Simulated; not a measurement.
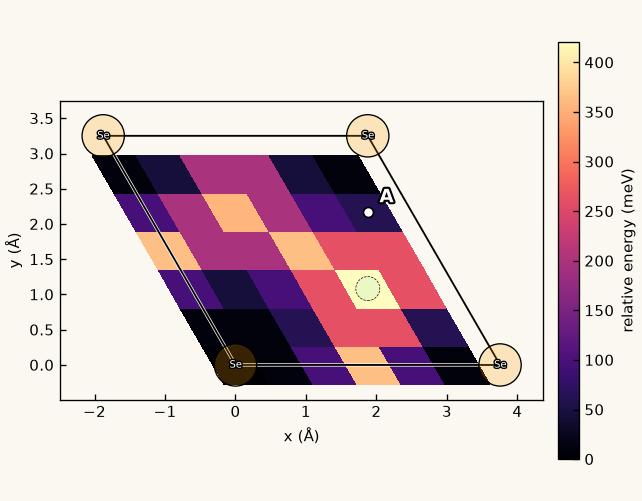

Cl on a two-dimensional sheet of ZrSe₂ of the 1T type (3 atoms of substrate and one adsorbate in a 1 × 1 cell). Cl is moved over the surface cell; relaxed at each place: the height of the adsorbate's atoms and the top layer of the substrate; the origin of the map has the adsorbate above Se2. Places are given modulo a cell vector. The map is drawn in real space over the plane of the surface. The scan uses a 6 × 6 grid; 10 points were computed and 26 follow by symmetry. All energies are given in meV relative to the lowest grid point. The magnetic moment jumps between some neighbouring points. With one adsorbate in each 1 × 1 cell, its nearest image is 3.8 Å away, so neighbouring adsorbates interact. These are results of an electronic-structure code, DFT PBE+D3(BJ), scalar-relativistic, plane waves, PAW, not measurements. Settings: cutoff 420 eV, k-mesh 9×9×1, gaussian smearing 0.05 eV, spin-polarised.

The picture shows one coloured cell a grid point, labelled circles for the atoms of the top layer and small ones for the second layer, the outline of one cell of the plane, the point A.

Q: Which way does the force act at A, and how strong is it?

A: A, at (5/6, 4/6) of the cell vectors, is not a stationary point. The computed force is 0.19 eV/Å in the plane, pointing up in the picture (components 0.00 and 0.19 eV/Å).

PAW datasets: the set soft_1.

Run time: the run behind this (4 atoms in its input) needed 26 min (wall time) on 2 threads of Arm Neoverse V1. The command was `dft run input.yaml --threads 2 --pin off --max-ram 6144MiB --backend cpu --events-out ev --progress --plain --runs-dir out`. The host was shared, so the time is rough. The program was a development build.
